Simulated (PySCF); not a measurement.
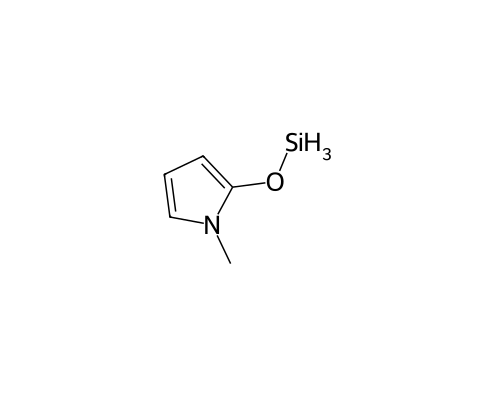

The geometry was computed by an optimisation with GFN2-xTB. No frequency run is at hand to confirm it as a minimum. Properties computed with ωB97X-D/def2-SVPD, gas phase (PySCF 2.14.0). Excitations: vertical, linear response.

Predict the main results.

The species is C₅H₉NOSi (`Cn1cccc1O[SiH3]`).
- dipole moment: 1.49 D
- HOMO energy (Kohn–Sham orbital): −7.39 eV
- LUMO energy (Kohn–Sham orbital): 1.82 eV
- HOMO–LUMO gap: 9.22 eV
- mean static polarisability: 93.1 bohr³
- lowest vertical singlet excitation: 5.39 eV
- its oscillator strength: 0.000
- brightest of the 8 lowest singlets: 6.13 eV
- its oscillator strength: 0.13

The geometry is semi-empirical. Around Si such bond lengths and angles can be off by a tenth of an ångström or more and by several degrees, and values that hang on the shape move with them.

Time and hardware: the TDDFT wB97X-D/def2-SVPD run behind this (17 atoms in its input) took 59 s of wall time on one thread of Arm Neoverse V2, with a peak memory of 1.1 GiB. The host was shared, so the time is rough.
